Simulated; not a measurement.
**Si2NH7O: molecular dynamics (part 1 of 6)**

Si2NH7O, computed with RKS r2SCAN-D4/6-31G.

It belongs to a series of runs on one base structure; here: dynamics from the start. Figures and captions count atoms from 1; the log counts them from 0 in places.

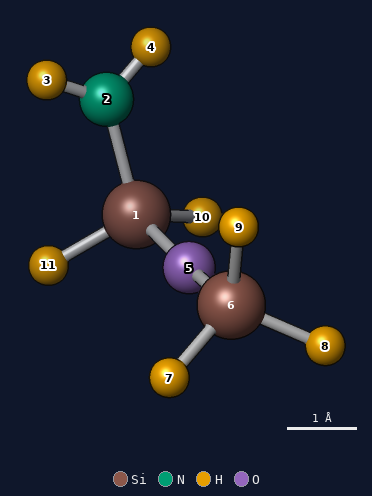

Figure 1. The input geometry (ball-and-stick view, seen at an oblique angle; atoms are numbered from 1 in the order of the input).

**Input file**
```yaml
crystal:
  periodic: [false, false, false]
  atoms:
    - { symbol: Si, position_ang: [-0.116664, 0.066582, 0.102349] }
    - { symbol: "N", position_ang: [-0.188207, 0.07451, 1.851586] }
    - { symbol: H, position_ang: [-0.573659, -0.689352, 2.386687] }
    - { symbol: H, position_ang: [0.261651, 0.780835, 2.414777] }
    - { symbol: O, position_ang: [1.247008, -0.664526, -0.580747] }
    - { symbol: Si, position_ang: [2.619085, -1.559826, -0.979884] }
    - { symbol: H, position_ang: [2.227314, -2.827488, -1.693947] }
    - { symbol: H, position_ang: [3.510039, -0.751617, -1.884099] }
    - { symbol: H, position_ang: [3.394061, -1.928805, 0.259655] }
    - { symbol: H, position_ang: [-0.104419, 1.498143, -0.345006] }
    - { symbol: H, position_ang: [-1.316108, -0.700756, -0.374371] }
basis:
  gaussian: { orbitals: "6-31G" }
hamiltonian:
  xc: r2scan
  dispersion: d4
md:
  timestep: 0.5
  n_steps: 300
  ensemble: nvt_langevin
  temperature: 500.0
  initial_velocities: maxwell_boltzmann
  seed: 215143
  friction: 0.01
```

Launched with:
```bash
dft run input.yaml --threads 1 --pin off --max-ram 2048MiB --backend cpu --events-out ev --progress --plain --runs-dir out
```

**Log**
```
Engine: dft, aarch64-unknown-linux-gnu
Functional definition: r2SCAN
  parameter k0 = 0.174
  parameter k1 = 0.065
  parameter a1 = 4.9479
  exchange = r2scan_x(k0 = k0, k1 = k1, a1 = a1)
  correlation = r2scan_c
765 factors; integrals over basis functions are off by at most 1.6e-4 eV
mean field evaluation 1: about -19390.8190 eV, gradient 7.4e1 eV
mean field evaluation 2: about -19355.5154 eV, gradient 1.4e2 eV
mean field evaluation 4: about -19400.6334 eV, gradient 1.4e1 eV
mean field evaluation 8: about -19401.0225 eV, gradient 8.3e-2 eV
mean field -19401.02255959 eV, -712.9744285795 hartree, gradient 1.0e-5 eV, S^2 0.000000; 0 other end points of the search recorded, 0 dependent functions left out
the calculation of the forces begins
reference -19401.02257098 eV, -712.9744289981 hartree; 25, 25 occupied and 33, 33 virtual orbitals, 765 factors
md step     0: t =     0.00 fs  T =   454.5 K  F+E_penalty+E_count = -19401.07515428 eV  E_kin = 0.646300 eV  (23 SCF iters)
these checks for a lower state are left out or cut short: starts, cluster_reference, orbital_swaps, neighbouring_geometries, increment
765 factors; integrals over basis functions are off by at most 1.6e-4 eV
mean field evaluation 16: about -19401.0069 eV, gradient 1.3e0 eV
mean field -19401.00138798 eV, -712.9736505371 hartree, gradient 2.4e-5 eV, S^2 0.000000; 0 other end points of the search recorded, 0 dependent functions left out
the calculation of the forces begins
reference -19401.00139938 eV, -712.9736509560 hartree; 25, 25 occupied and 33, 33 virtual orbitals, 765 factors
md step     1: t =     0.50 fs  T =   480.2 K  F+E_penalty+E_count = -19401.05400715 eV  E_kin = 0.682750 eV  (26 SCF iters)
[... from here on the SCF iterations and repeated set-up lines of each step are left out, up to the last step ...]
md step     2: t =     1.00 fs  T =   459.0 K  F+E_penalty+E_count = -19400.99844068 eV  E_kin = 0.652570 eV  (27 SCF iters)
md step     3: t =     1.50 fs  T =   405.4 K  F+E_penalty+E_count = -19400.92626789 eV  E_kin = 0.576376 eV  (27 SCF iters)
md step     4: t =     2.00 fs  T =   374.6 K  F+E_penalty+E_count = -19400.85553034 eV  E_kin = 0.532635 eV  (27 SCF iters)
md step     5: t =     2.50 fs  T =   347.0 K  F+E_penalty+E_count = -19400.80063554 eV  E_kin = 0.493431 eV  (22 SCF iters)
md step     6: t =     3.00 fs  T =   335.6 K  F+E_penalty+E_count = -19400.76734173 eV  E_kin = 0.477192 eV  (21 SCF iters)
md step     7: t =     3.50 fs  T =   309.9 K  F+E_penalty+E_count = -19400.75481631 eV  E_kin = 0.440619 eV  (27 SCF iters)
md step     8: t =     4.00 fs  T =   324.9 K  F+E_penalty+E_count = -19400.76377668 eV  E_kin = 0.462005 eV  (26 SCF iters)
md step     9: t =     4.50 fs  T =   351.9 K  F+E_penalty+E_count = -19400.77887900 eV  E_kin = 0.500300 eV  (27 SCF iters)
md step    10: t =     5.00 fs  T =   353.7 K  F+E_penalty+E_count = -19400.78050573 eV  E_kin = 0.502949 eV  (27 SCF iters)
md step    11: t =     5.50 fs  T =   362.0 K  F+E_penalty+E_count = -19400.75320899 eV  E_kin = 0.514706 eV  (27 SCF iters)
md step    12: t =     6.00 fs  T =   312.7 K  F+E_penalty+E_count = -19400.69090927 eV  E_kin = 0.444564 eV  (27 SCF iters)
md step    13: t =     6.50 fs  T =   262.6 K  F+E_penalty+E_count = -19400.61734706 eV  E_kin = 0.373363 eV  (26 SCF iters)
md step    14: t =     7.00 fs  T =   250.6 K  F+E_penalty+E_count = -19400.56389641 eV  E_kin = 0.356354 eV  (27 SCF iters)
md step    15: t =     7.50 fs  T =   255.3 K  F+E_penalty+E_count = -19400.55649527 eV  E_kin = 0.363011 eV  (20 SCF iters)
md step    16: t =     8.00 fs  T =   295.4 K  F+E_penalty+E_count = -19400.60300365 eV  E_kin = 0.419950 eV  (27 SCF iters)
md step    17: t =     8.50 fs  T =   344.1 K  F+E_penalty+E_count = -19400.67081482 eV  E_kin = 0.489332 eV  (24 SCF iters)
md step    18: t =     9.00 fs  T =   396.6 K  F+E_penalty+E_count = -19400.71588059 eV  E_kin = 0.563936 eV  (27 SCF iters)
md step    19: t =     9.50 fs  T =   364.5 K  F+E_penalty+E_count = -19400.71862682 eV  E_kin = 0.518216 eV  (26 SCF iters)
md step    20: t =    10.00 fs  T =   358.9 K  F+E_penalty+E_count = -19400.68837260 eV  E_kin = 0.510353 eV  (27 SCF iters)
md step    21: t =    10.50 fs  T =   349.0 K  F+E_penalty+E_count = -19400.64464131 eV  E_kin = 0.496296 eV  (27 SCF iters)
md step    22: t =    11.00 fs  T =   328.9 K  F+E_penalty+E_count = -19400.60642928 eV  E_kin = 0.467669 eV  (26 SCF iters)
md step    23: t =    11.50 fs  T =   304.9 K  F+E_penalty+E_count = -19400.58666587 eV  E_kin = 0.433548 eV  (26 SCF iters)
md step    24: t =    12.00 fs  T =   329.6 K  F+E_penalty+E_count = -19400.59615867 eV  E_kin = 0.468618 eV  (21 SCF iters)
md step    25: t =    12.50 fs  T =   355.1 K  F+E_penalty+E_count = -19400.63712421 eV  E_kin = 0.504866 eV  (21 SCF iters)
md step    26: t =    13.00 fs  T =   411.6 K  F+E_penalty+E_count = -19400.70156620 eV  E_kin = 0.585305 eV  (27 SCF iters)
md step    27: t =    13.50 fs  T =   467.2 K  F+E_penalty+E_count = -19400.77967547 eV  E_kin = 0.664329 eV  (27 SCF iters)
md step    28: t =    14.00 fs  T =   494.5 K  F+E_penalty+E_count = -19400.84961882 eV  E_kin = 0.703178 eV  (27 SCF iters)
md step    29: t =    14.50 fs  T =   502.3 K  F+E_penalty+E_count = -19400.88611097 eV  E_kin = 0.714244 eV  (27 SCF iters)
md step    30: t =    15.00 fs  T =   473.5 K  F+E_penalty+E_count = -19400.87807705 eV  E_kin = 0.673249 eV  (27 SCF iters)
md step    31: t =    15.50 fs  T =   441.3 K  F+E_penalty+E_count = -19400.83071127 eV  E_kin = 0.627490 eV  (27 SCF iters)
md step    32: t =    16.00 fs  T =   387.4 K  F+E_penalty+E_count = -19400.77088342 eV  E_kin = 0.550858 eV  (26 SCF iters)
md step    33: t =    16.50 fs  T =   358.0 K  F+E_penalty+E_count = -19400.73470411 eV  E_kin = 0.509085 eV  (27 SCF iters)
md step    34: t =    17.00 fs  T =   352.0 K  F+E_penalty+E_count = -19400.74100682 eV  E_kin = 0.500488 eV  (27 SCF iters)
md step    35: t =    17.50 fs  T =   374.0 K  F+E_penalty+E_count = -19400.77497833 eV  E_kin = 0.531820 eV  (26 SCF iters)
md step    36: t =    18.00 fs  T =   368.2 K  F+E_penalty+E_count = -19400.80831903 eV  E_kin = 0.523530 eV  (24 SCF iters)
md step    37: t =    18.50 fs  T =   379.8 K  F+E_penalty+E_count = -19400.81972047 eV  E_kin = 0.540019 eV  (27 SCF iters)
md step    38: t =    19.00 fs  T =   383.8 K  F+E_penalty+E_count = -19400.80283511 eV  E_kin = 0.545745 eV  (27 SCF iters)
md step    39: t =    19.50 fs  T =   365.8 K  F+E_penalty+E_count = -19400.76607221 eV  E_kin = 0.520142 eV  (26 SCF iters)
md step    40: t =    20.00 fs  T =   313.3 K  F+E_penalty+E_count = -19400.72767213 eV  E_kin = 0.445415 eV  (26 SCF iters)
md step    41: t =    20.50 fs  T =   302.1 K  F+E_penalty+E_count = -19400.70278649 eV  E_kin = 0.429601 eV  (27 SCF iters)
md step    42: t =    21.00 fs  T =   305.0 K  F+E_penalty+E_count = -19400.69573062 eV  E_kin = 0.433645 eV  (26 SCF iters)
md step    43: t =    21.50 fs  T =   299.5 K  F+E_penalty+E_count = -19400.70276018 eV  E_kin = 0.425899 eV  (26 SCF iters)
md step    44: t =    22.00 fs  T =   330.8 K  F+E_penalty+E_count = -19400.72015837 eV  E_kin = 0.470334 eV  (27 SCF iters)
md step    45: t =    22.50 fs  T =   364.3 K  F+E_penalty+E_count = -19400.74296503 eV  E_kin = 0.517994 eV  (27 SCF iters)
md step    46: t =    23.00 fs  T =   388.6 K  F+E_penalty+E_count = -19400.75590879 eV  E_kin = 0.552591 eV  (27 SCF iters)
md step    47: t =    23.50 fs  T =   387.1 K  F+E_penalty+E_count = -19400.74423548 eV  E_kin = 0.550450 eV  (27 SCF iters)
md step    48: t =    24.00 fs  T =   379.2 K  F+E_penalty+E_count = -19400.70471813 eV  E_kin = 0.539195 eV  (26 SCF iters)
md step    49: t =    24.50 fs  T =   308.4 K  F+E_penalty+E_count = -19400.64678973 eV  E_kin = 0.438436 eV  (27 SCF iters)
md step    50: t =    25.00 fs  T =   272.1 K  F+E_penalty+E_count = -19400.59327538 eV  E_kin = 0.386953 eV  (27 SCF iters)
md step    51: t =    25.50 fs  T =   274.1 K  F+E_penalty+E_count = -19400.57243586 eV  E_kin = 0.389713 eV  (27 SCF iters)
md step    52: t =    26.00 fs  T =   293.9 K  F+E_penalty+E_count = -19400.59854030 eV  E_kin = 0.417909 eV  (27 SCF iters)
md step    53: t =    26.50 fs  T =   351.3 K  F+E_penalty+E_count = -19400.66042912 eV  E_kin = 0.499461 eV  (26 SCF iters)
md step    54: t =    27.00 fs  T =   395.3 K  F+E_penalty+E_count = -19400.72882176 eV  E_kin = 0.562022 eV  (24 SCF iters)
md step    55: t =    27.50 fs  T =   430.2 K  F+E_penalty+E_count = -19400.77814705 eV  E_kin = 0.611712 eV  (26 SCF iters)
md step    56: t =    28.00 fs  T =   467.2 K  F+E_penalty+E_count = -19400.79853469 eV  E_kin = 0.664297 eV  (26 SCF iters)
md step    57: t =    28.50 fs  T =   471.1 K  F+E_penalty+E_count = -19400.79323215 eV  E_kin = 0.669824 eV  (27 SCF iters)
md step    58: t =    29.00 fs  T =   420.4 K  F+E_penalty+E_count = -19400.77686478 eV  E_kin = 0.597813 eV  (27 SCF iters)
md step    59: t =    29.50 fs  T =   397.4 K  F+E_penalty+E_count = -19400.76401365 eV  E_kin = 0.565090 eV  (26 SCF iters)
md step    60: t =    30.00 fs  T =   386.1 K  F+E_penalty+E_count = -19400.76174634 eV  E_kin = 0.548937 eV  (27 SCF iters)
md step    61: t =    30.50 fs  T =   385.1 K  F+E_penalty+E_count = -19400.76979900 eV  E_kin = 0.547561 eV  (27 SCF iters)
md step    62: t =    31.00 fs  T =   379.2 K  F+E_penalty+E_count = -19400.78360168 eV  E_kin = 0.539202 eV  (27 SCF iters)
md step    63: t =    31.50 fs  T =   449.0 K  F+E_penalty+E_count = -19400.80170362 eV  E_kin = 0.638456 eV  (26 SCF iters)
md step    64: t =    32.00 fs  T =   455.2 K  F+E_penalty+E_count = -19400.81045166 eV  E_kin = 0.647236 eV  (27 SCF iters)
md step    65: t =    32.50 fs  T =   431.5 K  F+E_penalty+E_count = -19400.79681017 eV  E_kin = 0.613557 eV  (27 SCF iters)
md step    66: t =    33.00 fs  T =   394.2 K  F+E_penalty+E_count = -19400.75605310 eV  E_kin = 0.560452 eV  (27 SCF iters)
md step    67: t =    33.50 fs  T =   343.8 K  F+E_penalty+E_count = -19400.69302802 eV  E_kin = 0.488839 eV  (27 SCF iters)
md step    68: t =    34.00 fs  T =   304.6 K  F+E_penalty+E_count = -19400.63142694 eV  E_kin = 0.433159 eV  (27 SCF iters)
md step    69: t =    34.50 fs  T =   311.2 K  F+E_penalty+E_count = -19400.60678178 eV  E_kin = 0.442442 eV  (27 SCF iters)
md step    70: t =    35.00 fs  T =   343.6 K  F+E_penalty+E_count = -19400.63730824 eV  E_kin = 0.488481 eV  (28 SCF iters)
md step    71: t =    35.50 fs  T =   408.9 K  F+E_penalty+E_count = -19400.70585741 eV  E_kin = 0.581456 eV  (27 SCF iters)
md step    72: t =    36.00 fs  T =   495.6 K  F+E_penalty+E_count = -19400.77586002 eV  E_kin = 0.704641 eV  (25 SCF iters)
md step    73: t =    36.50 fs  T =   511.6 K  F+E_penalty+E_count = -19400.81173018 eV  E_kin = 0.727487 eV  (27 SCF iters)
md step    74: t =    37.00 fs  T =   531.1 K  F+E_penalty+E_count = -19400.81105325 eV  E_kin = 0.755220 eV  (27 SCF iters)
md step    75: t =    37.50 fs  T =   501.9 K  F+E_penalty+E_count = -19400.79094827 eV  E_kin = 0.713577 eV  (27 SCF iters)
md step    76: t =    38.00 fs  T =   486.3 K  F+E_penalty+E_count = -19400.77160841 eV  E_kin = 0.691461 eV  (27 SCF iters)
md step    77: t =    38.50 fs  T =   525.9 K  F+E_penalty+E_count = -19400.76110977 eV  E_kin = 0.747780 eV  (27 SCF iters)
md step    78: t =    39.00 fs  T =   526.5 K  F+E_penalty+E_count = -19400.75336516 eV  E_kin = 0.748574 eV  (26 SCF iters)
md step    79: t =    39.50 fs  T =   526.3 K  F+E_penalty+E_count = -19400.74361694 eV  E_kin = 0.748330 eV  (27 SCF iters)
md step    80: t =    40.00 fs  T =   555.6 K  F+E_penalty+E_count = -19400.73520582 eV  E_kin = 0.790051 eV  (27 SCF iters)
md step    81: t =    40.50 fs  T =   544.3 K  F+E_penalty+E_count = -19400.72965103 eV  E_kin = 0.773982 eV  (26 SCF iters)
md step    82: t =    41.00 fs  T =   547.2 K  F+E_penalty+E_count = -19400.72108667 eV  E_kin = 0.778082 eV  (27 SCF iters)
md step    83: t =    41.50 fs  T =   538.0 K  F+E_penalty+E_count = -19400.69768852 eV  E_kin = 0.764910 eV  (27 SCF iters)
md step    84: t =    42.00 fs  T =   499.4 K  F+E_penalty+E_count = -19400.65229679 eV  E_kin = 0.710006 eV  (27 SCF iters)
md step    85: t =    42.50 fs  T =   461.6 K  F+E_penalty+E_count = -19400.59702608 eV  E_kin = 0.656341 eV  (27 SCF iters)
md step    86: t =    43.00 fs  T =   452.6 K  F+E_penalty+E_count = -19400.56209220 eV  E_kin = 0.643571 eV  (27 SCF iters)
md step    87: t =    43.50 fs  T =   468.7 K  F+E_penalty+E_count = -19400.57247708 eV  E_kin = 0.666477 eV  (27 SCF iters)
md step    88: t =    44.00 fs  T =   505.6 K  F+E_penalty+E_count = -19400.62561300 eV  E_kin = 0.718879 eV  (27 SCF iters)
md step    89: t =    44.50 fs  T =   538.3 K  F+E_penalty+E_count = -19400.69733415 eV  E_kin = 0.765402 eV  (26 SCF iters)
md step    90: t =    45.00 fs  T =   579.6 K  F+E_penalty+E_count = -19400.75398704 eV  E_kin = 0.824059 eV  (27 SCF iters)
md step    91: t =    45.50 fs  T =   581.8 K  F+E_penalty+E_count = -19400.76722913 eV  E_kin = 0.827184 eV  (25 SCF iters)
md step    92: t =    46.00 fs  T =   575.5 K  F+E_penalty+E_count = -19400.73814243 eV  E_kin = 0.818282 eV  (27 SCF iters)
md step    93: t =    46.50 fs  T =   540.8 K  F+E_penalty+E_count = -19400.68805352 eV  E_kin = 0.768926 eV  (27 SCF iters)
md step    94: t =    47.00 fs  T =   477.7 K  F+E_penalty+E_count = -19400.63695666 eV  E_kin = 0.679155 eV  (27 SCF iters)
md step    95: t =    47.50 fs  T =   436.9 K  F+E_penalty+E_count = -19400.59764141 eV  E_kin = 0.621179 eV  (27 SCF iters)
md step    96: t =    48.00 fs  T =   413.8 K  F+E_penalty+E_count = -19400.57321368 eV  E_kin = 0.588342 eV  (27 SCF iters)
md step    97: t =    48.50 fs  T =   406.1 K  F+E_penalty+E_count = -19400.56446491 eV  E_kin = 0.577474 eV  (27 SCF iters)
md step    98: t =    49.00 fs  T =   422.9 K  F+E_penalty+E_count = -19400.56904936 eV  E_kin = 0.601239 eV  (27 SCF iters)
md step    99: t =    49.50 fs  T =   426.7 K  F+E_penalty+E_count = -19400.58447741 eV  E_kin = 0.606644 eV  (27 SCF iters)
md step   100: t =    50.00 fs  T =   434.2 K  F+E_penalty+E_count = -19400.60101000 eV  E_kin = 0.617373 eV  (27 SCF iters)
md step   101: t =    50.50 fs  T =   456.0 K  F+E_penalty+E_count = -19400.60522099 eV  E_kin = 0.648397 eV  (27 SCF iters)
md step   102: t =    51.00 fs  T =   438.7 K  F+E_penalty+E_count = -19400.58818155 eV  E_kin = 0.623809 eV  (26 SCF iters)
md step   103: t =    51.50 fs  T =   429.4 K  F+E_penalty+E_count = -19400.55284587 eV  E_kin = 0.610606 eV  (27 SCF iters)
md step   104: t =    52.00 fs  T =   410.0 K  F+E_penalty+E_count = -19400.52282990 eV  E_kin = 0.583001 eV  (27 SCF iters)
md step   105: t =    52.50 fs  T =   432.9 K  F+E_penalty+E_count = -19400.53156179 eV  E_kin = 0.615490 eV  (27 SCF iters)
md step   106: t =    53.00 fs  T =   470.4 K  F+E_penalty+E_count = -19400.58905655 eV  E_kin = 0.668781 eV  (27 SCF iters)
md step   107: t =    53.50 fs  T =   551.1 K  F+E_penalty+E_count = -19400.67283521 eV  E_kin = 0.783618 eV  (27 SCF iters)
md step   108: t =    54.00 fs  T =   590.5 K  F+E_penalty+E_count = -19400.73561241 eV  E_kin = 0.839661 eV  (27 SCF iters)
md step   109: t =    54.50 fs  T =   610.7 K  F+E_penalty+E_count = -19400.74950453 eV  E_kin = 0.868401 eV  (27 SCF iters)
md step   110: t =    55.00 fs  T =   581.0 K  F+E_penalty+E_count = -19400.71968849 eV  E_kin = 0.826134 eV  (26 SCF iters)
md step   111: t =    55.50 fs  T =   556.3 K  F+E_penalty+E_count = -19400.66938781 eV  E_kin = 0.791017 eV  (27 SCF iters)
md step   112: t =    56.00 fs  T =   526.6 K  F+E_penalty+E_count = -19400.62067274 eV  E_kin = 0.748784 eV  (27 SCF iters)
md step   113: t =    56.50 fs  T =   503.2 K  F+E_penalty+E_count = -19400.58652048 eV  E_kin = 0.715511 eV  (27 SCF iters)
md step   114: t =    57.00 fs  T =   502.2 K  F+E_penalty+E_count = -19400.56942156 eV  E_kin = 0.714067 eV  (26 SCF iters)
md step   115: t =    57.50 fs  T =   466.7 K  F+E_penalty+E_count = -19400.56003516 eV  E_kin = 0.663638 eV  (26 SCF iters)
md step   116: t =    58.00 fs  T =   469.4 K  F+E_penalty+E_count = -19400.54746485 eV  E_kin = 0.667467 eV  (27 SCF iters)
md step   117: t =    58.50 fs  T =   458.8 K  F+E_penalty+E_count = -19400.53273099 eV  E_kin = 0.652303 eV  (27 SCF iters)
md step   118: t =    59.00 fs  T =   476.9 K  F+E_penalty+E_count = -19400.51976485 eV  E_kin = 0.678036 eV  (27 SCF iters)
md step   119: t =    59.50 fs  T =   484.2 K  F+E_penalty+E_count = -19400.50455200 eV  E_kin = 0.688521 eV  (27 SCF iters)
md step   120: t =    60.00 fs  T =   474.4 K  F+E_penalty+E_count = -19400.48654016 eV  E_kin = 0.674576 eV  (27 SCF iters)
md step   121: t =    60.50 fs  T =   461.9 K  F+E_penalty+E_count = -19400.47183433 eV  E_kin = 0.656781 eV  (27 SCF iters)
md step   122: t =    61.00 fs  T =   459.1 K  F+E_penalty+E_count = -19400.46604089 eV  E_kin = 0.652761 eV  (27 SCF iters)
md step   123: t =    61.50 fs  T =   449.1 K  F+E_penalty+E_count = -19400.47808705 eV  E_kin = 0.638550 eV  (26 SCF iters)
md step   124: t =    62.00 fs  T =   487.1 K  F+E_penalty+E_count = -19400.52073087 eV  E_kin = 0.692625 eV  (27 SCF iters)
md step   125: t =    62.50 fs  T =   517.4 K  F+E_penalty+E_count = -19400.57703373 eV  E_kin = 0.735628 eV  (27 SCF iters)
md step   126: t =    63.00 fs  T =   546.9 K  F+E_penalty+E_count = -19400.61846270 eV  E_kin = 0.777681 eV  (27 SCF iters)
md step   127: t =    63.50 fs  T =   545.3 K  F+E_penalty+E_count = -19400.62330070 eV  E_kin = 0.775300 eV  (27 SCF iters)
md step   128: t =    64.00 fs  T =   512.5 K  F+E_penalty+E_count = -19400.59585171 eV  E_kin = 0.728756 eV  (27 SCF iters)
md step   129: t =    64.50 fs  T =   512.1 K  F+E_penalty+E_count = -19400.55725334 eV  E_kin = 0.728206 eV  (27 SCF iters)
md step   130: t =    65.00 fs  T =   504.4 K  F+E_penalty+E_count = -19400.53254486 eV  E_kin = 0.717132 eV  (25 SCF iters)
md step   131: t =    65.50 fs  T =   528.7 K  F+E_penalty+E_count = -19400.53447335 eV  E_kin = 0.751727 eV  (27 SCF iters)
md step   132: t =    66.00 fs  T =   541.2 K  F+E_penalty+E_count = -19400.55592296 eV  E_kin = 0.769556 eV  (27 SCF iters)
md step   133: t =    66.50 fs  T =   551.0 K  F+E_penalty+E_count = -19400.58543528 eV  E_kin = 0.783423 eV  (27 SCF iters)
md step   134: t =    67.00 fs  T =   577.0 K  F+E_penalty+E_count = -19400.61171319 eV  E_kin = 0.820361 eV  (27 SCF iters)
md step   135: t =    67.50 fs  T =   594.8 K  F+E_penalty+E_count = -19400.63170954 eV  E_kin = 0.845692 eV  (27 SCF iters)
md step   136: t =    68.00 fs  T =   590.5 K  F+E_penalty+E_count = -19400.64180489 eV  E_kin = 0.839611 eV  (27 SCF iters)
md step   137: t =    68.50 fs  T =   585.4 K  F+E_penalty+E_count = -19400.64177835 eV  E_kin = 0.832304 eV  (27 SCF iters)
md step   138: t =    69.00 fs  T =   559.7 K  F+E_penalty+E_count = -19400.63563268 eV  E_kin = 0.795816 eV  (27 SCF iters)
md step   139: t =    69.50 fs  T =   591.1 K  F+E_penalty+E_count = -19400.63480478 eV  E_kin = 0.840484 eV  (27 SCF iters)
md step   140: t =    70.00 fs  T =   615.6 K  F+E_penalty+E_count = -19400.65819112 eV  E_kin = 0.875316 eV  (27 SCF iters)
md step   141: t =    70.50 fs  T =   658.3 K  F+E_penalty+E_count = -19400.70528636 eV  E_kin = 0.936067 eV  (27 SCF iters)
md step   142: t =    71.00 fs  T =   690.1 K  F+E_penalty+E_count = -19400.76247780 eV  E_kin = 0.981266 eV  (27 SCF iters)
md step   143: t =    71.50 fs  T =   702.7 K  F+E_penalty+E_count = -19400.81253872 eV  E_kin = 0.999164 eV  (27 SCF iters, 3 dispersion substeps)
md step   144: t =    72.00 fs  T =   730.2 K  F+E_penalty+E_count = -19400.83265859 eV  E_kin = 1.038192 eV  (26 SCF iters, 3 dispersion substeps)
md step   145: t =    72.50 fs  T =   699.6 K  F+E_penalty+E_count = -19400.80985875 eV  E_kin = 0.994785 eV  (26 SCF iters, 3 dispersion substeps)
md step   146: t =    73.00 fs  T =   650.6 K  F+E_penalty+E_count = -19400.75544240 eV  E_kin = 0.925122 eV  (27 SCF iters, 3 dispersion substeps)
md step   147: t =    73.50 fs  T =   606.8 K  F+E_penalty+E_count = -19400.70145109 eV  E_kin = 0.862744 eV  (27 SCF iters, 3 dispersion substeps)
md step   148: t =    74.00 fs  T =   609.2 K  F+E_penalty+E_count = -19400.66584724 eV  E_kin = 0.866166 eV  (26 SCF iters, 3 dispersion substeps)
md step   149: t =    74.50 fs  T =   603.8 K  F+E_penalty+E_count = -19400.65590879 eV  E_kin = 0.858557 eV  (26 SCF iters, 3 dispersion substeps)
```

The r2SCAN-D4/6-31G dynamics run behind this (11 atoms in its input) took 28 min on one thread of Arm Neoverse V1, with a peak memory of 0.13 GiB. The host was shared, so the time is rough. The program was a development build.
